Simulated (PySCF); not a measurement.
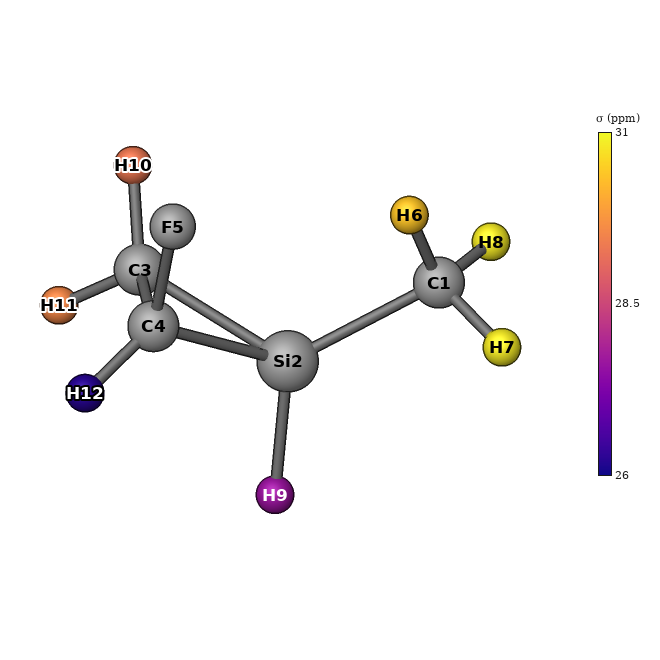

Atoms are coloured by their isotropic NMR shieldings (H only, the others grey). Geometry: a frame of a GFN2-xTB molecular-dynamics simulation, not a minimum. Method: GIAO PBE0/pcSseg-1 NMR shielding, non-relativistic, gas phase (PySCF 2.14.0).

Give the isotropic NMR shieldings of the H atoms atom by atom.

```tsv
atom	σ (ppm)
H6	30.39
H7	30.83
H8	30.84
H9	27.65
H10	29.34
H11	29.56
H12	26.22
```

Run time: the PBE0/pcSseg-1 NMR shielding run behind this (12 atoms in its input) needed 24 s of wall time on one thread (processor not recorded).
